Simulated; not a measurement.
# Bands of 1T-SnO₂ monolayer along high-symmetry lines

1T-SnO₂ monolayer, a = 3.216 Å in the plane. The plot shows bands taken from a PBE calculation by the program (a plane-wave cutoff of 420 eV and 18 × 18 × 1 k-points). Zero is the top of the valence band.

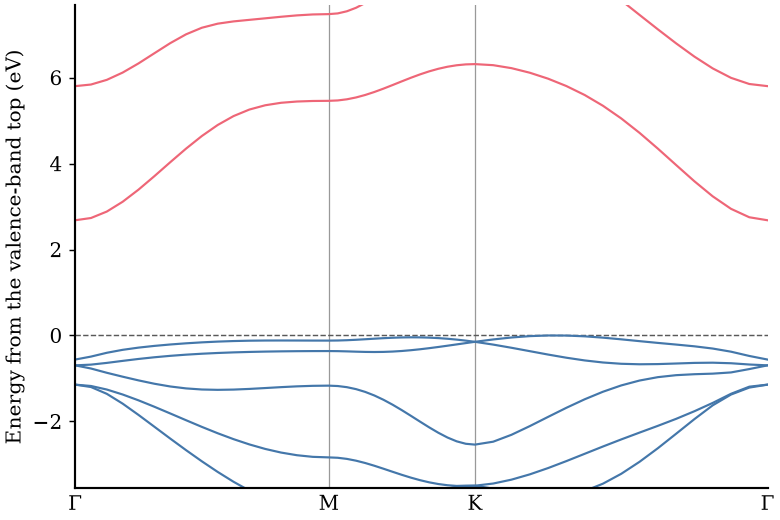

## Read from the plot

1. Where on the path does the valence band peak?
2. Where is the bottom of the conduction band?
3. Is the gap on this path direct, and how large is it?

## Answers

1. Between K and Γ (about 25 % of the way from K).
2. At Γ.
3. Indirect, 2.68 eV; the smallest vertical gap is 3.23 eV.

PBE as a rule gives too small a gap, so the measured one is probably larger. Spin–orbit coupling is left out.

Run time: 21 s on 2 threads of Arm Neoverse V2, shared host (SCF, bands and DOS, PBE-D3(BJ), SnO2, 3 atoms, k-mesh 18×18×1, cutoff 420 eV).
